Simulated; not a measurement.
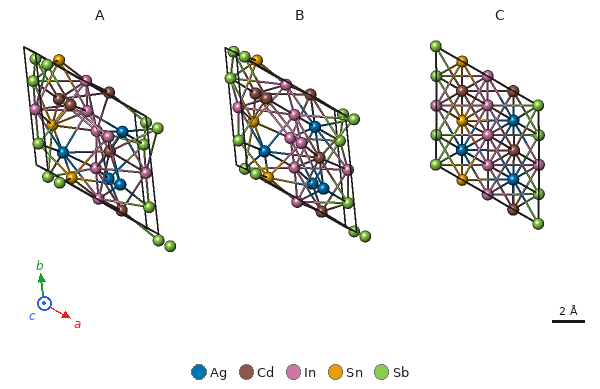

3 geometries from one relaxation of a crystal of Cd3In5Ag3Sn2Sb3 (a generated structure, set up in P1) (coarse preliminary run), in shuffled order. Style: ball-and-stick. Shown: the cell of the calculation, along the c axis.

Case: elements placed on the fcc lattice with unlike neighbours.

Level of theory: DFT PBE, scalar-relativistic, plane waves, PAW. (plane-wave cutoff 420 eV; k-point mesh 2 × 2 × 2; occupations gaussian; smearing width 0.1 eV; mesh shifted by (0.5, 0.5, 0.5); no spin polarisation; cell and atoms relaxed; force threshold 0.04 eV/Å; at most 50 steps)

> Put them in the order of the run, from the start to the converged end.

C, B, A. They are steps 0, 8, 22, at +92.6 meV per atom, +21.4 meV per atom relative to the last. The energy falls by 92.6 meV per atom in 19 accepted moves (22 points after the start). The largest force component goes from 0.37 to 0.026 eV/Å. The pressure goes from 0.13 to −0.05 GPa. The line search rejected the trial step at point 16 of the run. At 2 points the geometry stayed and the basis and grid were re-selected for the new cell (energy shift of 2.3 meV per atom at most each time). A Sb atom moves most relative to the cell: 1.18 Å along [2 −1 1]. Largest moves by element: Sb 1.18 Å, Cd 1.14 Å, In 1.13 Å, Ag 0.73 Å, Sn 0.61 Å. Cell: a 8.075 → 8.413 Å (+4.2 %), b 8.075 → 8.200 Å (+1.6 %), c 8.075 → 8.000 Å (−0.9 %), α 109.5° → 114.6°, β 109.5° → 96.8°, γ 109.5° → 116.9°. Volume +2.2 %. Near-neighbour distances that change, for instance: Ag–Sb 3.275 → 5.213 Å, Ag–Cd 3.302 → 5.146 Å, In–Sb 3.259 → 4.816 Å, Cd–Cd 3.250 → 4.721 Å. The space group stays P1 (No. 1). The run took 5.7 min on 4 threads of Arm Neoverse V1, on a shared host, peak memory 1.5 GiB.

Limits of the set-up: the k-point mesh is coarse for a cell with partly filled bands.
